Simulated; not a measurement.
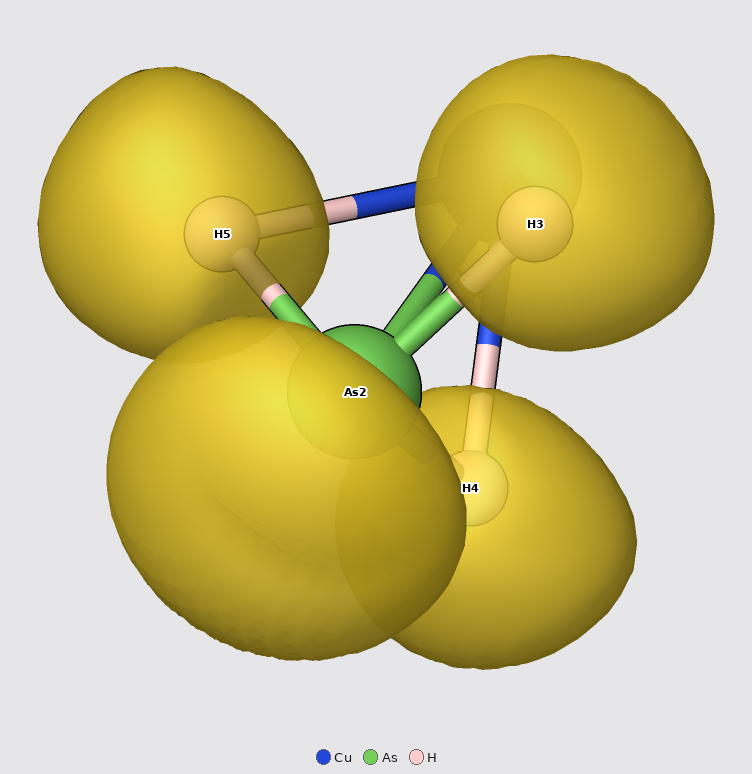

AsCuH3 (charge +1). Isosurface of the ELF at 0.8 (yellow), seen at an oblique angle. Only the valence region is drawn (cores and ρ < 0.01 e/Å³ removed).

Geometry: PBE0-D4/def2-TZVP.

The calculation used an electronic-structure code, RKS PBE0-D4/def2-TZVPPD.

| atom | x (Å) | y (Å) | z (Å) |
| --- | --- | --- | --- |
| Cu | -0.1082 | -0.7590 | -1.2202 |
| As | 0.0753 | 0.5301 | 0.8505 |
| H | -1.2540 | 0.3662 | 0.0541 |
| H | 0.8876 | 0.8536 | -0.4394 |
| H | 0.3993 | -0.9908 | 0.7551 |

Describe the localisation domains.

The surface consists of three regions around hydrogen nuclei and one lobe on As, pointing away from the bonds (lone pairs).

Values along some short contacts:
Cu–As (2.45 Å): the ELF is about 0.30 at the midpoint. As–H (1.56 Å): the ELF climbs to about 1 towards the hydrogen, as it does in any bond to H.

Time and hardware: the PBE0-D4/def2-TZVPPD run behind this (5 atoms in its input) took 1.8 s on 4 threads of Arm Neoverse V1. The host was shared with other jobs. The program was a development build.
